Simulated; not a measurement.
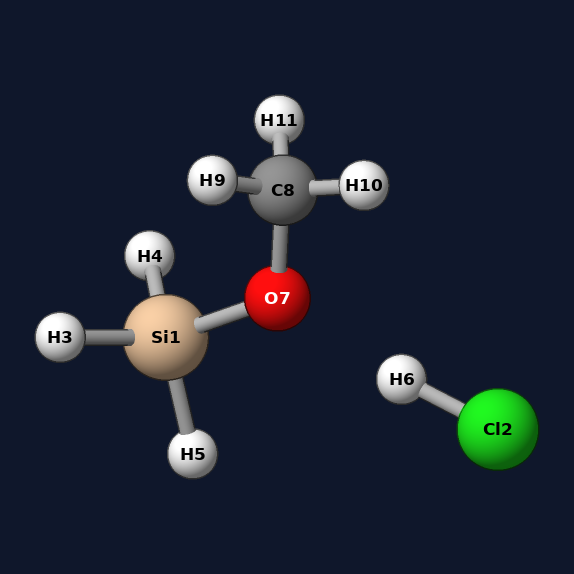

The questions are on Mulliken charges. The computed structure is the end point of a PBE0-D4/def2-TZVP optimisation. Method: RKS PBE0-D4/def2-TZVP.

Give the Mulliken charges atom by atom.

| atom | value (e) |
| --- | --- |
| Si1 | 0.29 |
| Cl2 | −0.34 |
| H3 | −0.03 |
| H4 | −0.03 |
| H5 | −0.01 |
| H6 | 0.31 |
| O7 | −0.40 |
| C8 | −0.21 |
| H9 | 0.13 |
| H10 | 0.15 |
| H11 | 0.13 |

Mulliken values depend strongly on the basis set and can even reverse the polarity of a bond.

Run time: a run of the PBE0-D4/def2-TZVP calculation behind this (11 atoms in its input) took 76 s (wall time) on 4 threads of Arm Neoverse V2. The host was shared with other jobs. The program was a development build.
